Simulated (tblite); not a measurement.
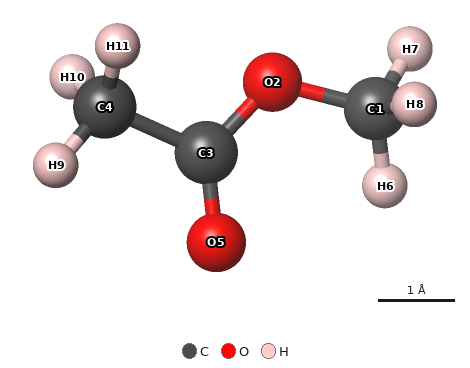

Figure 1. The input geometry (ball-and-stick view, seen at an oblique angle; atoms are numbered from 1 in the order of the input).

## Frequency calculation of C$_{3}$H$_{6}$O$_{2}$ (charge +1)

The run: frequency calculation of C$_{3}$H$_{6}$O$_{2}$, charge +1, multiplicity 2, SMILES COC(C)=[O+]. Method and program: GFN2-xTB harmonic vibrations, gas phase (tblite 0.8.0).

It belongs to a series of runs on one base structure; here: electron removed.

The input:
```
{"job": {"kind": "ir", "xc": "GFN2-xTB", "basis": "xTB"}, "charge": 1, "multiplicity": 2}
C      1.830977     0.207857     0.150489
O      0.474067     0.204608     0.515821
C     -0.435459     0.080699    -0.421848
C     -1.803240    -0.283428     0.161542
O     -0.313527     0.223187    -1.600798
H      1.981131     0.694609    -0.821610
H      2.352612     0.694338     0.986106
H      2.248256    -0.811347     0.094282
H     -2.496778    -0.551593    -0.633642
H     -2.137044     0.634922     0.658853
H     -1.695570    -1.091182     0.884842
```

The first line tells a small driver script what to run in tblite; the rest is the geometry in Å.

Run as:
```bash
OMP_NUM_THREADS=1 python <driver script> task.json out
```

Log:
```
mode    cm-1     km/mol
  1      59.5      0.94
  2     141.8     25.48
  3     186.6      7.62
  4     221.3     11.74
  5     285.3     58.17
  6     577.3     16.07
  7     582.4     41.72
  8     819.6    183.73
  9     899.0     62.26
 10     918.4    102.33
 11     926.2    150.98
 12    1017.3     11.85
 13    1027.9     17.39
 14    1048.4      7.89
 15    1269.1     44.26
 16    1279.3     57.49
 17    1291.7     69.75
 18    1329.7    220.50
 19    1366.5     59.26
 20    1374.4     32.63
 21    1691.7    152.45
 22    2844.5     86.61
 23    2907.3    380.39
 24    2931.4     96.60
 25    2936.5     30.79
 26    3016.7     58.17
 27    3045.4     30.14
```

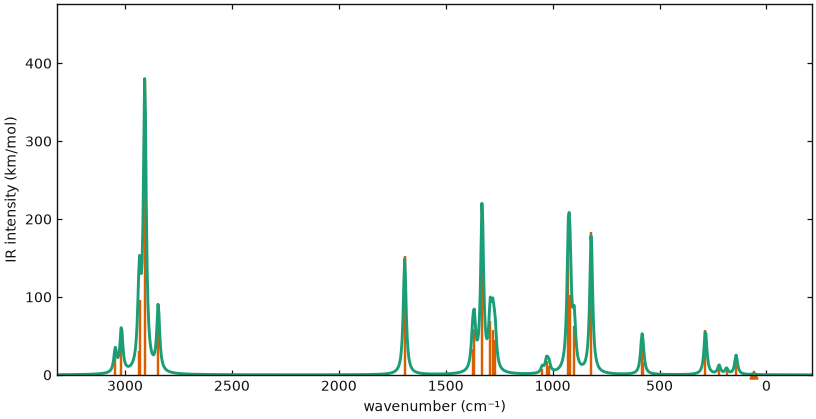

Figure 2. Harmonic infrared spectrum, unscaled: sticks (degenerate modes added up, dark ones marked on the axis) with a Lorentzian envelope of 16 cm⁻¹ full width, scaled to the tallest stick. 27 modes from 60 to 3045 cm⁻¹, none imaginary. The strongest line is at 2907 cm⁻¹ (380 km/mol).

Results in brief:

- outcome: converged
- total energy: −464.4930 eV
- zero-point energy: 51.4580 kcal/mol
- hardware: 1 CPU thread, shared host
- peak memory: 0.18 GiB

Time and hardware: the GFN2-xTB harmonic vibrations run behind this (11 atoms in its input) took 0.46 s of wall time on one thread of AMD EPYC. The machine was shared with other jobs.
